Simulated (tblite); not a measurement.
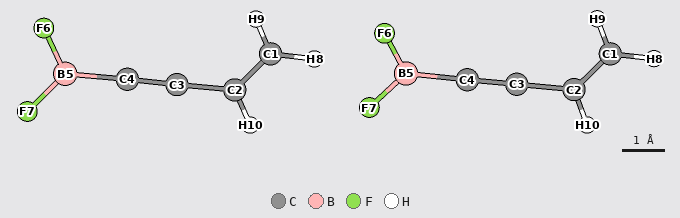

Two geometries of C4H3BF2, drawn at one scale. One is the start of a relaxation, the other its converged end. The picture is a ball-and-stick view, seen at a tilt.

Method: GFN2-xTB geometry optimisation, gas phase (tblite). 

> Which geometry has the lower energy?

The right one is the relaxed one. The energy falls by 13.2 kcal/mol in 26 geometry steps. F6 moves most after the best rigid fit: 0.15 Å. By element the largest moves are F 0.15 Å, H 0.08 Å, B 0.03 Å, C 0.02 Å. Among the contacts that change: B5–F6 1.452 → 1.320 Å, B5–F7 1.436 → 1.320 Å, C4–B5 1.528 → 1.508 Å, C2–C3 1.420 → 1.407 Å. Among the angles between lasting bonds that change: F6–B5–F7 119.6° → 114.5°, C3–C2–H10 118.8° → 115.6°, C4–B5–F6 119.4° → 122.6°. The run took 0.07 s on 1 thread of Arm Neoverse V2, with other jobs on the host.
